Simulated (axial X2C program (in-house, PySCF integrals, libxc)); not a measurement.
# ThSi: relativistic diatomic calculation

- system: ThSi. The reference is closed-shell ThSi; the roots are vertical excitation energies. The distance is the PBE0 minimum at charge 0.
- method: EOM-EE-CCSD, two-component X2C with atomic mean-field Coulomb and Gaunt terms, Th dyall-cv3z, Si dyall-av3z (cores contracted) (axial X2C program (in-house, PySCF integrals, libxc))

## Summary

| quantity | value |
| --- | --- |
| outcome | converged |
| HF energy of the reference ThSi | −26761.71572 hartree |
| MP2 energy of the reference ThSi | −26762.14416 hartree |
| CCSD energy of the reference ThSi (with the MP2 share of the virtual spinors left out of the coupled-cluster step) | −26762.16326 hartree |
| CCSD(T) energy of the reference ThSi | −26762.18758 hartree |
| T1 diagnostic (spinor form; for a closed shell √2 times the usual value) | 0.107 |
| hardware | 1 thread of Arm Neoverse N1, 16 GiB of memory available, shared host |
| wall time | 2.2 min |
| peak memory | 1.1 GiB |

## Input file
```
{"zs": [90, 14], "q": 0, "bas": ["dyall-cv3z", "dyall-av3z"], "r0": 2.91, "eom": "ee", "thr": -2.0, "nmax": 88}
```

The line is the task of a batch: nuclear charges, charge, bases, a first guess of the distance and further settings. This report covers the levels named above. The log is that of the reference distance 2.594 Å.

The run was one of a batch that the task file lists, launched with:
```bash
python <driver script> task.json out
```

## Log
```
two-component X2C + atomic mean field  HF
basis functions 289  fitting functions 1283  grid points 5080
iter        total energy     max residual
   1     -26761.664872949     1.39e+00
   2     -26761.705349732     9.52e-03
   3     -26761.708067708     1.21e-01
   4     -26761.710085526     4.95e-02
   5     -26761.711747279     4.70e-02
   6     -26761.712780504     5.17e-02
   7     -26761.714017345     2.31e-02
   8     -26761.714988347     8.40e-03
   9     -26761.715379027     1.57e-02
  10     -26761.715584717     6.89e-03
  11     -26761.715665766     8.99e-04
  12     -26761.715697161     2.87e-03
  13     -26761.715708648     1.59e-03
  14     -26761.715713360     1.57e-04
  15     -26761.715715358     5.82e-04
  16     -26761.715716079     3.74e-04
  17     -26761.715716294     4.66e-05
  18     -26761.715716366     8.15e-05
  19     -26761.715716399     7.99e-05
  20     -26761.715716411     2.39e-05
  21     -26761.715716415     5.64e-06
  22     -26761.715716415     7.56e-06
  23     -26761.715716415     2.16e-06
  24     -26761.715716415     9.40e-07
converged
one-electron -36832.69465068  Coulomb 10321.63552917  exact exchange -479.44688712  xc functional 0.00000000  nuclear repulsion 257.04058819  atomic mean-field constant -28.25029598
correlated 16  virtual 384  natural virtual 88  E(MP2) -0.428439223  MP2 remainder -0.121131029
iter   CCSD correlation   residual
   1     -0.304452729   2.31e-01
   2     -0.317077242   1.23e-01
   3     -0.323569156   6.69e-02
   4     -0.324307773   3.62e-02
   5     -0.324927395   2.46e-02
   6     -0.325394994   1.74e-02
   7     -0.325649071   1.35e-02
   8     -0.326087657   1.04e-02
   9     -0.326189705   7.36e-03
  10     -0.326392644   4.44e-03
  11     -0.326365931   3.01e-03
  12     -0.326408470   2.30e-03
  13     -0.326413081   1.75e-03
  14     -0.326419296   1.28e-03
  15     -0.326424556   8.33e-04
  16     -0.326427251   5.15e-04
  17     -0.326427278   3.16e-04
  18     -0.326427588   2.21e-04
  19     -0.326424021   1.70e-04
  20     -0.326423779   1.24e-04
  21     -0.326421178   9.60e-05
  22     -0.326419781   6.75e-05
  23     -0.326418691   4.96e-05
  24     -0.326417898   3.52e-05
  25     -0.326417321   2.71e-05
  26     -0.326416970   2.17e-05
  27     -0.326416447   1.78e-05
  28     -0.326416499   1.39e-05
  29     -0.326416269   1.03e-05
  30     -0.326416329   7.02e-06
  31     -0.326416395   4.90e-06
  32     -0.326416400   3.51e-06
(T) -0.024316471573092663  T1 0.1073  D1 0.2702  max T2 0.081
EOM-EE-CCSD roots
2*Omega      energy/Eh   energy/eV  one-particle weight
    0       0.00775069      0.2109      0.925
    0       0.01642914      0.4471      0.926
    0       0.01909239      0.5195      0.914
    0       0.03174331      0.8638      0.899
    0       0.03920223      1.0667      0.874
    2       0.00583269      0.1587      0.930
    2       0.01797250      0.4891      0.920
    2       0.02007920      0.5464      0.921
    2       0.03241085      0.8819      0.942
    4       0.01053163      0.2866      0.921
    4       0.03353555      0.9125      0.943
    4       0.05065922      1.3785      0.860
    6       0.03839714      1.0448      0.938
```

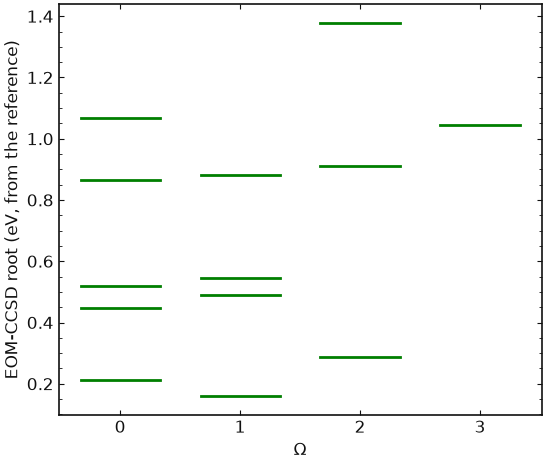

**Figure 1.** EOM-CCSD roots by Ω at 2.59 Å. The lowest has Ω = 1 and lies at 0.159 eV, with one-particle weight 0.93.
